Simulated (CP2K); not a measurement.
# BLYP-D3(BJ)/DZVP-MOLOPT-SR-GTH (core potential) run of CH3NO (formaldoxime)

What is the energy change on altering one bond length of CH3NO (formaldoxime) at BLYP-D3(BJ)/DZVP-MOLOPT-SR-GTH (core potential)? 

Program for the calculation: CP2K 2026.2.

2 further runs of the same task are left out: 2 set aside as unsound or not needed.

## 1. The system as given

CH3NO has 6 atoms, charge 0, and is taken as a singlet. As SMILES, `C=NO`. Geometry: relaxed at PBE0-D4/def2-TZVP. This is one conformer, not always the lowest.

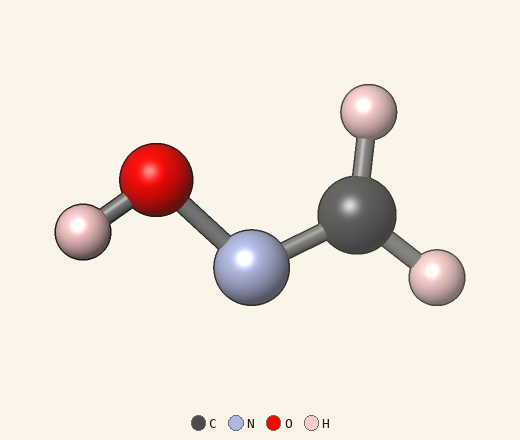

Viewed from a chosen angle; carbon dark grey, nitrogen light blue, oxygen red, hydrogen pink.

## 2. The energy at BLYP-D3(BJ)/DZVP-MOLOPT-SR-GTH (core potential)

File run.inp:

```
&GLOBAL
  PROJECT run
  RUN_TYPE ENERGY
  PRINT_LEVEL MEDIUM
&END GLOBAL

&FORCE_EVAL
  METHOD Quickstep
  &DFT
    BASIS_SET_FILE_NAME BASIS_MOLOPT
    POTENTIAL_FILE_NAME GTH_POTENTIALS
    &QS
      METHOD GPW
      EPS_DEFAULT 1.0E-10
    &END QS
    &MGRID
      CUTOFF 400
      REL_CUTOFF 50
      NGRIDS 4
    &END MGRID
    &POISSON
      PERIODIC NONE
      POISSON_SOLVER MULTIPOLE
    &END POISSON
    # self-consistent field
    &SCF
      SCF_GUESS ATOMIC
      EPS_SCF 1.0E-06
      MAX_SCF 30
      &OT
        MINIMIZER CG
        PRECONDITIONER FULL_SINGLE_INVERSE
      &END OT
      &OUTER_SCF
        EPS_SCF 1.0E-06
        MAX_SCF 10
      &END OUTER_SCF
    &END SCF
    # exchange and correlation
    &XC
      &XC_FUNCTIONAL BLYP
      &END XC_FUNCTIONAL
      &VDW_POTENTIAL
        POTENTIAL_TYPE PAIR_POTENTIAL
        &PAIR_POTENTIAL
          TYPE DFTD3(BJ)
          PARAMETER_FILE_NAME dftd3.dat
          REFERENCE_FUNCTIONAL BLYP
          R_CUTOFF 15
        &END PAIR_POTENTIAL
      &END VDW_POTENTIAL
    &END XC
    # extra output
    &PRINT
      &MOMENTS
        PERIODIC F
        REFERENCE COM
        MAX_MOMENT 1
      &END MOMENTS
      &MO_CUBES
        NLUMO 5
        NHOMO -1
        WRITE_CUBE F
      &END MO_CUBES
      &HIRSHFELD OFF
      &END HIRSHFELD
    &END PRINT
  &END DFT
  # structure
  &SUBSYS
    &CELL
      ABC 10 9.1 9.3
      PERIODIC NONE
    &END CELL
    &COORD
      SCALED T
      C    0.44253500   0.50582088   0.42969677
      N    0.50064400   0.41093516   0.50662796
      O    0.61589000   0.46525055   0.56812151
      H    0.35090000   0.47155934   0.37745054
      H    0.48101600   0.61682637   0.41534624
      H    0.64910000   0.38317363   0.62254946
    &END COORD
    &KIND C
      BASIS_SET DZVP-MOLOPT-SR-GTH-q4
      POTENTIAL GTH-BLYP-q4
    &END KIND
    &KIND N
      BASIS_SET DZVP-MOLOPT-SR-GTH-q5
      POTENTIAL GTH-BLYP-q5
    &END KIND
    &KIND O
      BASIS_SET DZVP-MOLOPT-SR-GTH-q6
      POTENTIAL GTH-BLYP-q6
    &END KIND
    &KIND H
      BASIS_SET DZVP-MOLOPT-SR-GTH-q1
      POTENTIAL GTH-BLYP-q1
    &END KIND
  &END SUBSYS
&END FORCE_EVAL
```

Started as:

```console
$ OMP_NUM_THREADS=1 cp2k.psmp run.inp > run.out
```

Output:

```text
CP2K| version string:                                       CP2K version 2026.2
[...]
 GLOBAL| Method name                                                        CP2K
[...]
 GLOBAL| Run type                                                         ENERGY
[...]
 DFT| Spin restricted Kohn-Sham (RKS) calculation                            RKS
 DFT| Multiplicity                                                             1
[...]
 DFT| Charge                                                                   0
[...]
 FUNCTIONAL| BECKE88:
 FUNCTIONAL| LYP:
[...]
 QS| Method:                                                                 GPW
[...]
 QS| Density cutoff [a.u.]:                                                200.0
[...]
 QS| Relative density cutoff [a.u.]:                                        25.0
[...]
                             - Atoms:                                          6
[...]
                             - Spherical basis functions:                     54
[...]
 Number of electrons:                                                         18
[...]
     1 OT CG       0.80E-01    0.6     0.18216610       -30.7973936791 -3.08E+01
[...]
    10 OT CG       0.11E+00    0.7     0.00000055       -33.3246715059 -4.20E-11
  *** SCF run converged in    10 steps ***
[...]
  Overlap energy of the core charge distribution:               0.00000122211895
  Self energy of the core charge distribution:                -84.23348361745624
  Core Hamiltonian energy:                                     24.91043518579198
  Hartree energy:                                              34.75512027373343
  Exchange-correlation energy:                                 -8.75159437881587
  Dispersion energy:                                           -0.00515019130162
  Total energy:                                               -33.32467150592937
[...]
                     Mulliken Population Analysis
 #  Atom  Element  Kind  Atomic population                           Net charge
       1     C        1          3.951575                              0.048425
       2     N        2          5.135098                             -0.135098
       3     O        3          6.181447                             -0.181447
       4     H        4          0.945985                              0.054015
       5     H        4          0.945555                              0.054445
       6     H        4          0.840341                              0.159659
 # Total charge                             18.000000                 -0.000000
[...]
  Dipole moment [Debye]
    X= -0.3400824E-01 Y=  0.2197073E+00 Z= -0.1035797E+00  Total=      0.2452685
[...]
 HOMO - LUMO gap [eV] :    5.248774
 ENERGY| Total FORCE_EVAL ( QS ) energy [hartree]            -33.324671505929373
[...]
```

Run time: 43 s. Hardware: 1 thread of Arm Neoverse V2, shared host; peak memory 0.77 GiB.

## 3. The distorted shape, same level

File gas.inp:

```
&FORCE_EVAL
 METHOD QUICKSTEP
 &DFT
  BASIS_SET_FILE_NAME BASIS_MOLOPT
  POTENTIAL_FILE_NAME GTH_POTENTIALS
  &QS
   METHOD GPW
   EPS_DEFAULT 1.0E-10
  &END QS
  &MGRID
   CUTOFF 400
   REL_CUTOFF 50
   NGRIDS 4
  &END MGRID
  &POISSON
   PERIODIC NONE
   POISSON_SOLVER MULTIPOLE
  &END POISSON
  &SCF
   SCF_GUESS ATOMIC
   EPS_SCF 1.0E-06
   MAX_SCF 50
   &OT
    MINIMIZER DIIS
    PRECONDITIONER FULL_ALL
   &END OT
   &OUTER_SCF
    EPS_SCF 1.0E-06
    MAX_SCF 5
   &END OUTER_SCF
  &END SCF
  &XC
   &XC_FUNCTIONAL BLYP
   &END XC_FUNCTIONAL
   &VDW_POTENTIAL
    POTENTIAL_TYPE PAIR_POTENTIAL
    &PAIR_POTENTIAL
     TYPE DFTD3(BJ)
     PARAMETER_FILE_NAME dftd3.dat
     REFERENCE_FUNCTIONAL BLYP
     R_CUTOFF 15
    &END PAIR_POTENTIAL
   &END VDW_POTENTIAL
  &END XC
  &PRINT
   &MOMENTS
    PERIODIC F
    REFERENCE COM
    MAX_MOMENT 1
   &END MOMENTS
   &MO_CUBES
    NLUMO 1
    NHOMO -1
    WRITE_CUBE F
   &END MO_CUBES
   &HIRSHFELD OFF
   &END HIRSHFELD
  &END PRINT
 &END DFT
 &SUBSYS
  &CELL
   ABC 10.4 9.1 9.5
   PERIODIC NONE
  &END CELL
  &COORD
   UNIT bohr
   C     -0.3463131     0.8143926    -0.5414878
   N      0.7517879    -0.8173103     0.8105357
   O      2.9296216     0.1167246     1.8912511
   H     -2.9438343    -0.0693907    -1.9188090
   H      0.3808724     2.7232994    -0.7936906
   H      3.5571997    -1.2947118     2.8477927
  &END COORD
  &TOPOLOGY
   &CENTER_COORDINATES
   &END CENTER_COORDINATES
  &END TOPOLOGY
  &KIND C
   BASIS_SET DZVP-MOLOPT-SR-GTH-q4
   POTENTIAL GTH-BLYP-q4
  &END KIND
  &KIND N
   BASIS_SET DZVP-MOLOPT-SR-GTH-q5
   POTENTIAL GTH-BLYP-q5
  &END KIND
  &KIND O
   BASIS_SET DZVP-MOLOPT-SR-GTH-q6
   POTENTIAL GTH-BLYP-q6
  &END KIND
  &KIND H
   BASIS_SET DZVP-MOLOPT-SR-GTH-q1
   POTENTIAL GTH-BLYP-q1
  &END KIND
 &END SUBSYS
&END FORCE_EVAL
&GLOBAL
 PROJECT gas
 RUN_TYPE ENERGY
 PRINT_LEVEL MEDIUM
&END GLOBAL
```

Started as:

```console
$ OMP_NUM_THREADS=1 cp2k.psmp -i gas.inp -o gas.out
```

Output:

```text
CP2K| version string:                                       CP2K version 2026.2
[...]
 GLOBAL| Method name                                                        CP2K
[...]
 GLOBAL| Run type                                                         ENERGY
[...]
 DFT| Spin restricted Kohn-Sham (RKS) calculation                            RKS
 DFT| Multiplicity                                                             1
[...]
 DFT| Charge                                                                   0
[...]
 FUNCTIONAL| BECKE88:
 FUNCTIONAL| LYP:
[...]
 QS| Method:                                                                 GPW
[...]
 QS| Density cutoff [a.u.]:                                                200.0
[...]
 QS| Relative density cutoff [a.u.]:                                        25.0
[...]
                             - Atoms:                                          6
[...]
                             - Spherical basis functions:                     54
[...]
 Number of electrons:                                                         18
[...]
     1 OT DIIS     0.15E+00    0.7     0.27840812       -30.8403223875 -3.08E+01
[...]
    19 OT DIIS     0.15E+00    0.7     0.00000096       -33.2460362218 -1.60E-10
  *** SCF run converged in    19 steps ***
[...]
  Overlap energy of the core charge distribution:               0.00000085404685
  Self energy of the core charge distribution:                -84.23348361745624
  Core Hamiltonian energy:                                     24.63784788029276
  Hartree energy:                                              34.99346743233472
  Exchange-correlation energy:                                 -8.63820789407936
  Dispersion energy:                                           -0.00566087691892
  Total energy:                                               -33.24603622178017
[...]
                     Mulliken Population Analysis
 #  Atom  Element  Kind  Atomic population                           Net charge
       1     C        1          4.010339                             -0.010339
       2     N        2          5.213033                             -0.213033
       3     O        3          6.177618                             -0.177618
       4     H        4          0.813440                              0.186560
       5     H        4          0.945783                              0.054217
       6     H        4          0.839786                              0.160214
 # Total charge                             18.000000                  0.000000
[...]
  Dipole moment [Debye]
    X= -0.1093794E+00 Y=  0.1720400E+00 Z= -0.1350681E+00  Total=      0.2445507
[...]
 HOMO - LUMO gap [eV] :    5.330078
 ENERGY| Total FORCE_EVAL ( QS ) energy [hartree]            -33.246036221780173
[...]
```

Wall time 50 s (1 thread of Arm Neoverse V2, shared host); peak memory 0.77 GiB.

## 4. Summary of results

Level: BLYP-D3(BJ)/DZVP-MOLOPT-SR-GTH (core potential).

| quantity | value |
| --- | --- |
| first shape: total energy | -33.32467 Eh |
| first shape: dipole moment | 0.25 D |
| first shape: HOMO energy | -6.22 eV |
| first shape: LUMO energy | -0.98 eV |
| first shape: HOMO–LUMO gap | 5.25 eV |
| first shape: dispersion energy | -13.52 kJ/mol |
| distorted shape: total energy | -33.24604 Eh |
| distorted shape: dipole moment | 0.24 D |
| distorted shape: HOMO energy | -6.20 eV |
| distorted shape: LUMO energy | -0.87 eV |
| distorted shape: HOMO–LUMO gap | 5.33 eV |
| distorted shape: dispersion energy | -14.86 kJ/mol |
| energy change with the C1–H4 bond stretched from 1.083 to 1.625 Å | 2.140 eV |

With the C1–H4 bond stretched from 1.083 to 1.625 Å the energy rises by 2.14 eV (206 kJ/mol). The first shape isn't relaxed at this level, so the change isn't measured from a minimum.
